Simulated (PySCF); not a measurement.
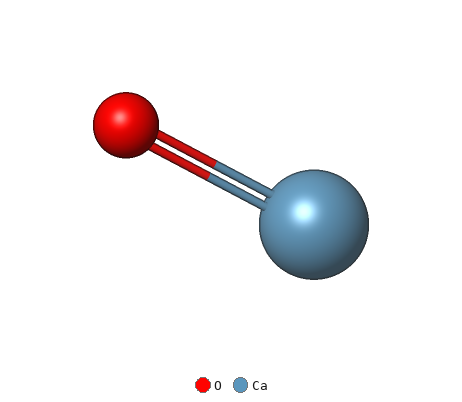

Rendered structure (ball-and-stick style). Double and triple bonds are drawn as two and three sticks.

The computed structure is the end point of a PBE0-D3(BJ)/def2-SVP optimisation. No frequency run is at hand to confirm it as a minimum.

Question: Give the formula.

Answer: CaO, 2 atoms: 1 calcium and 1 oxygen.

Question: Write the SMILES.

Answer: [O]=[Ca]

Question: What is the point group of this geometry?

Answer: C∞v.

Question: Count the bonded pairs by element.

Answer: 1 Ca–O.

The PBE0-D3(BJ)/def2-SVP geometry optimisation behind this (2 atoms in its input) took 6.8 s (wall time) on one thread (processor not recorded).
